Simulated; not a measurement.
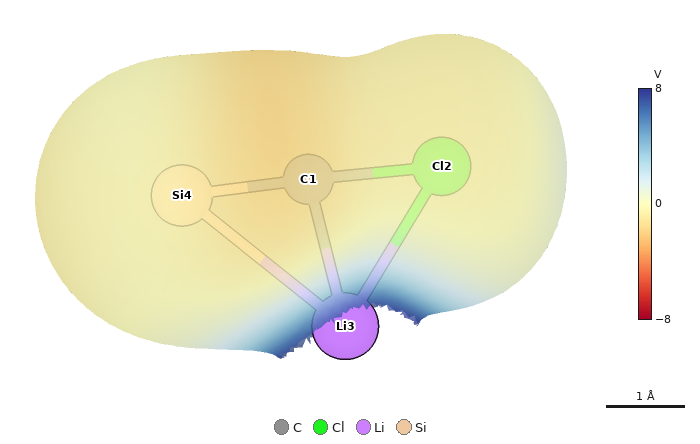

The picture shows: CClLiSi. The electrostatic potential painted on the density surface at 0.004 e/bohr³, seen across its widest extent; the colour scale runs from red (negative) to blue (positive).

Geometry: B3LYP-D3(BJ)/def2-SVP.

Theory: isolated molecule in a Gaussian basis; Kohn-Sham density functional theory, functional PBE0.

Input

```
basis:
  gaussian: {orbitals: def2-TZVPD}
crystal:
  periodic: [false, false, false]
  atoms:
    - {symbol: C, position_ang: [1.590269, 0.685583, -2.466991]}
    - {symbol: Cl, position_ang: [0.319646, 0.820300, -1.282847]}
    - {symbol: Li, position_ang: [1.353657, 2.636780, -2.512207]}
    - {symbol: Si, position_ang: [2.799458, 0.606979, -3.600836]}
output: {forces: true, orbitals: {seedname: orbitals}}
hamiltonian: {xc: pbe0}
```

Command:

```sh
dft run input.yaml --threads 1 --pin off --max-ram 2610MiB --events-out events.jsonl --progress --plain --runs-dir runs
```

### Describe the electrostatic potential map.

The most negative region (about −1.7 V, or −39 kcal/mol for a unit charge) lies over C1 and Si4, the most positive (about +7.0 V, or +161 kcal/mol for a unit charge) over Li3.

### What dipole moment does the calculation give?

Its dipole moment is 5.63 D.

Timing: the run behind this (4 atoms in its input) took 9.3 s of wall time on one thread of Intel Xeon at 2.5 GHz (Skylake/Cascade Lake). The host was shared with other jobs. The program was a development build.
